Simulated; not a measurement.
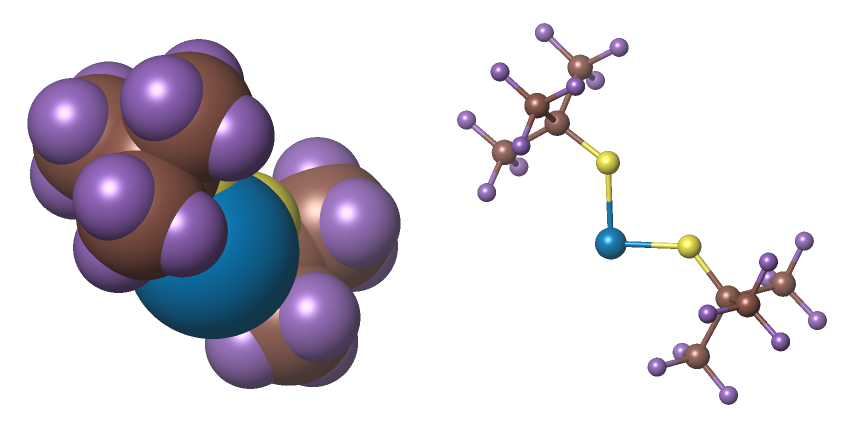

Simulated data, not a measurement (program: the program).

Both panels show the same species. Colours: carbon brown, oxygen yellow, germanium blue, hydrogen purple.

### Which formula does it have?

C8H18GeO2, 29 atoms: 8 carbon, 18 hydrogen, 1 germanium and 2 oxygen.

### What is its SMILES?

CC(C)(C)[O][Ge][O]C(C)(C)C

### Count the bonded pairs by element.

18 C–H, 6 C–C, 2 C–O, 2 Ge–O.

Run time: the run behind this (29 atoms in its input) needed 21 s on one NVIDIA H100 GPU, with 11 threads of AMD EPYC 7R13. The host was shared with other jobs. The program was a development build.
